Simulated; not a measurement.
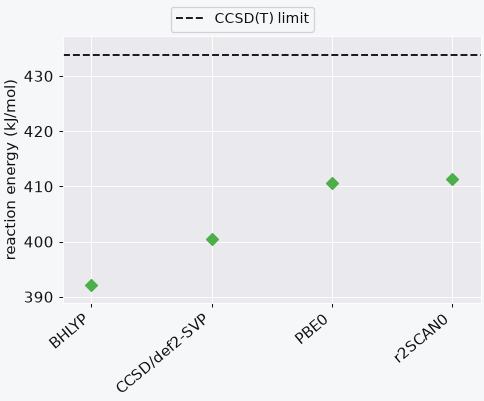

Electronic reaction energy of GaHOBrCl ([OH][Ga]([Cl])[Br]) → Cl ([Cl]) [doublet] + GaHOBr ([OH][Ga][Br]) [doublet] (SMILES in brackets) at several levels (functionals in def2-TZVPP unless a basis is named), isolated molecules at PBE0-D4 triple-zeta geometries, minima by their frequencies, no zero-point or thermal terms. The line is frozen-core CCSD(T) at the basis limit (MP2 extrapolated from triple and quadruple zeta, plus CCSD(T) less MP2 in a smaller set). The distance of CCSD/def2-SVP to the limit includes basis error. The limit lies 15.2 kJ/mol from CCSD(T)/def2-TZVPP, so the line itself is uncertain by a part of that.

### Which level comes closest to the line (CCSD(T) limit), and which misses most?

Closest r2SCAN0 (411.4 kJ/mol), against 433.9 kJ/mol; farthest BHLYP (392.2 kJ/mol).

### What range do the values span, the line included?

From 392.2 kJ/mol (BHLYP) to 433.9 kJ/mol (CCSD(T) limit).

Note: no scalar relativity up to krypton; outer-core shells are correlated without core-valence functions, which makes the correlated values less sure.
